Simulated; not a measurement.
## Single-point calculation, with input and output: GaN

System: GaN (4 atoms in the cell).
Method: DFT, r2SCAN, plane waves, PAW, no spin polarisation.

The structure was built on a prototype by a generator. The geometry comes from this level: r2SCAN. It belongs to a series of runs on one base structure; here: drawn settings. Figures and captions count atoms from 1; the log counts them from 0 in places.

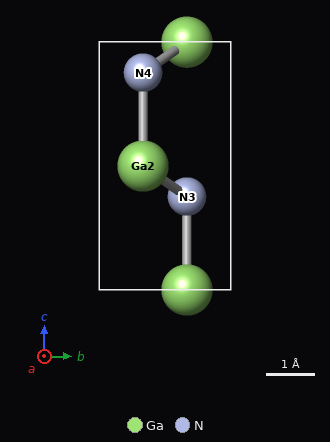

The input geometry (ball-and-stick view of the cell of the calculation, along the a axis; atoms are numbered from 1 in the order of the input). An atom can appear more than once, as a periodic image.

### Input
```yaml
crystal:
  lattice:
    - [3.1831494038, 0.0, 0.0]
    - [-1.5915747019, 2.7566882477, 0.0]
    - [0.0, 0.0, 5.1836255107]
  atoms:
    - { symbol: Ga, position: [0.3333333333, 0.6666666667, -0.0008868064] }
    - { symbol: Ga, position: [0.6666666667, 0.3333333333, 0.4991131936] }
    - { symbol: "N", position: [0.3333333333, 0.6666666667, 0.3758868064] }
    - { symbol: "N", position: [0.6666666667, 0.3333333333, 0.8758868064] }
kpoints:
  mp_grid: { grid: [12, 12, 4] }
hamiltonian:
  xc: r2scan
scf:
  occupations: { method: fixed }
output:
  optics:
    e_range: [2, 6]
    de: 0.1
    sigma: 0.15
    scissors: 2.5
    scheme: gaussian
    bands: scf
    kdotp_interpolation: "off"
```

Run on 4 threads of Arm Neoverse V1, 24 GiB of memory available, shared host.

Launched with:
```bash
dft run input.yaml --threads 4 --pin off --max-ram 3686MiB --backend cpu --events-out ev --progress --plain --runs-dir out
```

### The program's output
```
Engine: dft, aarch64-unknown-linux-gnu
Pseudopotentials: kind: paw
Pseudopotential: Ga, paw, valence charge 13, recommended cutoff 500 eV (meta_gga), Ga.paw
Pseudopotential: N, paw, valence charge 5, recommended cutoff 500 eV (meta_gga), N.paw
Functional definition: r2SCAN
  parameter k0 = 0.174
  parameter k1 = 0.065
  parameter a1 = 4.9479
  exchange = r2scan_x(k0 = k0, k1 = k1, a1 = a1)
  correlation = r2scan_c
Crystal: 4 atoms, lattice volume = 45.486 Å³
Basis set: ecut = 500 eV, 1129 PW (Γ), exchange–correlation on 96×96×160 points (64 copies of the dense FFT grid, shifted against one another)
Bands: 22, of which v1, the nominal top of the filled ones, is band 18 counted from 1 (17 counted from 0)
Symmetry: 12 space group operations
Space group: P63mc (ITA 186), of the structure as read, at distance tolerance 3.6e-5 Å
k-points: 57 of 576 (time reversal used)
Non-local potential: Ga, projectors of the file, l = 0: 2, l = 1: 2, l = 2: 3, l = 3: 1
Non-local potential: N, projectors of the file, l = 0: 2, l = 1: 2, l = 2: 1
PAW form: soft (Blöchl's): semilocal exchange-correlation on the pseudo side does not see the compensation charge
PAW frozen core: Ga, regenerated for the run's functional (the file was generated under x = pbe(κ = 0.804, μ = 0.2195149727645171), c = pbe(β = 0.06672455060314922))
PAW frozen core: N, regenerated for the run's functional (the file was generated under x = pbe(κ = 0.804, μ = 0.2195149727645171), c = pbe(β = 0.06672455060314922))
PAW one-centre angular grid: Ga, 590 points (default); XC on 160 Gauss nodes
PAW one-centre angular grid: N, 302 points (default); XC on 160 Gauss nodes
Initial density: superposition of atomic densities (neutral atoms: chi_scale 0, normalization atom), corrected by the library's trained network
Initial wavefunctions: pseudopotential atomic-orbital guess
Functional: x = r2scan, c = r2scan; τ floored in thin density (d = 2e-4 eV/Å³)
SCF iter   1: F=—  HF=-8352.711502 eV  |F-HF|=—  |Δ(HF+E_count)|=         —  Δρ=1.25e-2  dr2=2.67e-2  dr2_τ=1.92e-1  ethr=1.77e-3  ⟨swp⟩=4.3  Hψ=4501  notcnv=0  defer=60
preconditioner: auto → Resta (q_TF=auto, 2.624 Å⁻¹)  ε∞=4.5  [insulator: Δε(μ)=2.312 eV  Ē_g=17.648 eV  n_scr=22 (ndim 8)  ℏωp=33.0 eV  f_vac=0.008  ε∞_Penn≈4.5]
SCF iter   2: F=—  HF=-8352.774851 eV  |F-HF|=—  |Δ(HF+E_count)|=   6.33e-2  Δρ=5.86e-3  dr2=9.49e-3  dr2_τ=3.16e-4  ethr=7.41e-5  ⟨swp⟩=2.9  Hψ=2939  notcnv=0  defer=109
SCF iter   3: F=—  HF=-8352.774315 eV  |F-HF|=—  |Δ(HF+E_count)|=   5.36e-4  Δρ=3.70e-3  dr2=2.66e-3  dr2_τ=8.78e-5  ethr=2.64e-5  ⟨swp⟩=3.0  Hψ=2293  notcnv=0  defer=112
SCF iter   4: F=—  HF=-8352.774331 eV  |F-HF|=—  |Δ(HF+E_count)|=   1.61e-5  Δρ=2.97e-4  dr2=2.18e-5  dr2_τ=7.98e-6  ethr=7.39e-6  ⟨swp⟩=3.0  Hψ=2300  notcnv=0  defer=112
SCF iter   5: F=—  HF=-8352.774353 eV  |F-HF|=—  |Δ(HF+E_count)|=   2.20e-5  Δρ=1.30e-4  dr2=3.97e-6  dr2_τ=4.33e-7  ethr=6.06e-8  ⟨swp⟩=2.1  Hψ=2171  notcnv=0  defer=6
SCF iter   6: F=—  HF=-8352.774359 eV  |F-HF|=—  |Δ(HF+E_count)|=   5.55e-6  Δρ=3.58e-5  dr2=6.14e-7  dr2_τ=2.80e-8  ethr=1.10e-8  ⟨swp⟩=2.7  Hψ=2280  notcnv=0
SCF iter   7: F=—  HF=-8352.774357 eV  |F-HF|=—  |Δ(HF+E_count)|=   2.02e-6  Δρ=1.77e-5  dr2=1.39e-7  dr2_τ=8.87e-9  ethr=1.71e-9  ⟨swp⟩=2.0  Hψ=2262  notcnv=0
SCF iter   8: F=—  HF=-8352.774357 eV  |F-HF|=—  |Δ(HF+E_count)|=   2.25e-8  Δρ=8.00e-6  dr2=2.87e-8  dr2_τ=4.97e-10  ethr=3.87e-10  ⟨swp⟩=1.9  Hψ=1414  notcnv=0
SCF iter   9: F=—  HF=-8352.774357 eV  |F-HF|=—  |Δ(HF+E_count)|=   4.77e-9  Δρ=1.30e-6  dr2=7.66e-10  dr2_τ=8.14e-12  ethr=7.96e-11  ⟨swp⟩=2.0  Hψ=1591  notcnv=0
SCF iter  10: F=-8352.774357 eV  HF=-8352.774357 eV  |F-HF|=1.82e-12  |Δ(HF+E_count)|=  1.66e-10  Δρ=6.25e-8  dr2=1.44e-12  dr2_τ=3.62e-14  ethr=1.00e-12  ⟨swp⟩=3.1  Hψ=5170  notcnv=0
SCF 1 converged in 10 iterations: F = -8352.774357 eV  dr2 = 1.44e-12
  greatest PAW one-centre occupation: 0.995 electrons in one spin orbital (limit 2), on the Ga atom at site 1 (counted from 0), in its partial waves of l = 2
```

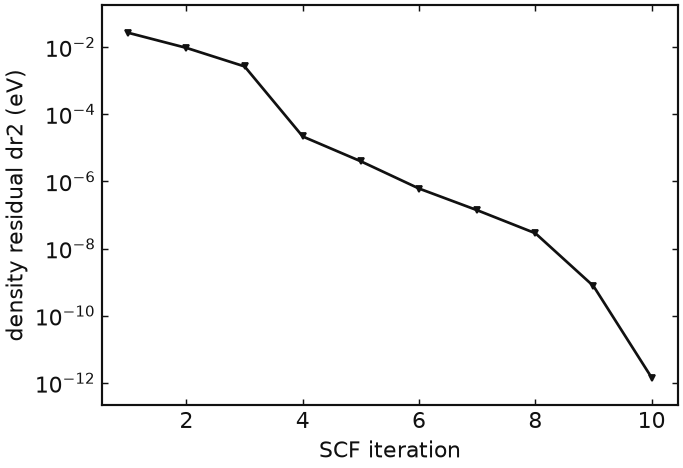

Convergence of the self-consistent field: density residual dr2 against the SCF iteration. The residual falls at every step.

```
SCF converged after 10 iterations
Free energy (F): -8352.774357 eV
Harris-Foulkes:  -8352.774357 eV  (|F-HF|=1.82e-12)
Internal energy: -8352.774357 eV  (E = F + TS)
E sigma→0 (E₀):  -8352.774357 eV
Fermi energy:    9.486016 eV
--- Per-component energies (eV) ---
  E_band       = -29.670063
  E_kinetic    = 494.364386
  E_local      = -3904.085061  (includes V_loc(G=0)·N_el)
  E_nonlocal   = 952.978067
  E_hartree    = 1801.786277
  E_xc         = -243.547230
  E_vxc        = -287.263125  (∫ρ·V_xc dr)
  E_paw        = -4274.773177  (= ΣΔE_a)
  E_vpaw       = -904.918542  (= ΣTr[D̂ρ^β])
  E_aug_tail   = -0.000045  (compensation charges beyond the density's cutoff)
  E_vtau       = 15.681664  (kinetic-family band-sum trace: ∫τ·v_τ [+ j·A + Jᵃ·Aᵃ] dr)
  E_ewald      = -3178.132305
  E_core_change = -1.365269  (= ΣΔE_core)
  E_smearing   = -0.000000  (= −TS)
  E_closure    = 0.000000  (closes the sum)
  Σ components = -8352.774357   (vs F -8352.774357, Δ=0.00e0)
--- Band table (eV; the first three rows and the last of 57) ---
  k-point 0: bands = ["-7.3244", "-6.3462", "-4.4047", "-4.3894", "-4.3894", "-4.3221", "-4.3221", "-4.1097", "-4.1097", "-4.0124", "-4.0124", "-2.8753", "2.2937", "8.4186", "8.4186", "9.4500", "9.4860", "9.4860", "11.8367", "14.3203", "19.4568", "20.0856"]
  k-point 1: bands = ["-7.1492", "-6.4403", "-4.3844", "-4.3844", "-4.3448", "-4.3366", "-4.3366", "-4.0910", "-4.0910", "-4.0225", "-4.0225", "-3.3838", "3.3441", "7.9422", "8.5684", "8.5684", "9.3233", "9.3233", "13.0460", "14.4222", "19.0372", "19.7667"]
  k-point 2: bands = ["-6.7526", "-6.7526", "-4.3652", "-4.3652", "-4.3652", "-4.3652", "-4.0555", "-4.0555", "-4.0526", "-4.0526", "-4.0526", "-4.0526", "5.5575", "5.5575", "8.9394", "8.9394", "8.9394", "8.9394", "14.2665", "14.2665", "18.6819", "18.6819"]
  k-point 56: bands = ["-6.1577", "-6.1577", "-4.2545", "-4.2545", "-4.2392", "-4.2392", "-4.0893", "-4.0893", "-4.0707", "-4.0707", "-2.4642", "-2.4642", "3.2348", "3.2348", "5.1876", "5.1876", "7.9612", "7.9612", "16.5185", "16.5185", "17.3668", "17.3668"]
```

### File optics_head.txt
```
# E[eV]	eps2_xx	eps2_yy	eps2_zz	eps2_xy	eps2_xz	eps2_yz	eps1_xx	eps1_yy	eps1_zz	eps1_xy	eps1_xz	eps1_yz	loss_summed_bands_xx	loss_summed_bands_yy	loss_summed_bands_zz
# format = dft-optics/6
# eps_inf(xx yy zz) = 3.532539 3.532539 3.541606
# eps_inf_bands = summed_by_request
# eps_inf_summed_bands(xx yy zz) = 3.532539 3.532539 3.541606
# k_sum = mesh_points (output.optics.kdotp_interpolation: off)
# eps_inf_relative_error = 0.0203
# f_sum_n_eff(xx yy zz) = 7.710519 7.710519 7.172882 of n_electrons = 36.000000
# f_sum_n_eff_momentum_only(xx yy zz) = 8.221105 8.221105 7.884050
# loss_f_sum_n_eff(xx yy zz) = 9.911382 9.911382 9.302645
# perfect_screening_sum(xx yy zz) = 0.716918 0.716918 0.717642
# perfect_screening_sum_on_rows(xx yy zz) = 0.722240 0.722240 0.617843
# the maxima of the summed bands' own loss function (the loss_summed_bands columns) are measured between the rows too: peak_sampling_summed_bands says what part of their heights the rows count for, and missed_extrema_summed_bands lists those of which they count for under four fifths, the half width
# peak_sampling_summed_bands_xx(least_part_sampled least_sampled_at_ev n_extrema n_missed) = 9.207008e-1 5.539134761713351 2 0
# peak_sampling_summed_bands_yy(least_part_sampled least_sampled_at_ev n_extrema n_missed) = 9.207008e-1 5.539134761713351 2 0
# peak_sampling_summed_bands_zz(least_part_sampled least_sampled_at_ev n_extrema n_missed) = 7.184753e-1 5.656004229734799 2 1
# missed_extrema_summed_bands_zz_0(kind at_ev height curvature_half_width_ev lorentzian_area_ev part_sampled) = finite 5.656004229734799 2.487607e-1 8.598023e-2 6.719397e-2 7.184753e-1
# n_bands = 22
# the loss_summed_bands columns' heights are not shown to be converged in n_bands (the SCF's count)
# valid_up_to_ev = 11.255880
# loss_band_truncation_warned_of = loss_summed_bands_xx loss_summed_bands_yy loss_summed_bands_zz
# least_direct_gap_ev = 2.350689e0 at k(fractional) = 0.000000 0.000000 0.000000, k_point = 0, channel = 0, bands = 17 18 (counted from 0)
# evaluated_top_ev = 30.700000
# all_electron_strengths = true
```

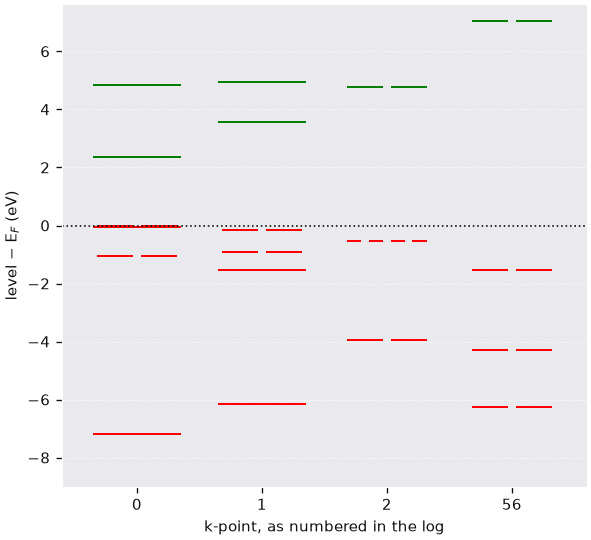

Kohn–Sham levels near the Fermi level (dotted) at the few k-points that the log prints; levels within 0.02 eV of each other stand side by side. Among these points the highest filled and lowest empty levels are 2.35 eV apart, which is the gap on the mesh.

### Key numbers

- outcome: converged
- space group (tolerance 0.01 Å): P6₃mc (186)
- electrons treated: 36
- free energy: −8352.7744 eV
- Fermi energy: 9.486 eV
- gap on the k-point mesh: 2.35 eV
- wall time: 5.3 s (CPU time 20 s)
- peak memory: 0.47 GiB

### Remarks

Settings chosen away from the usual ones: drawn settings.
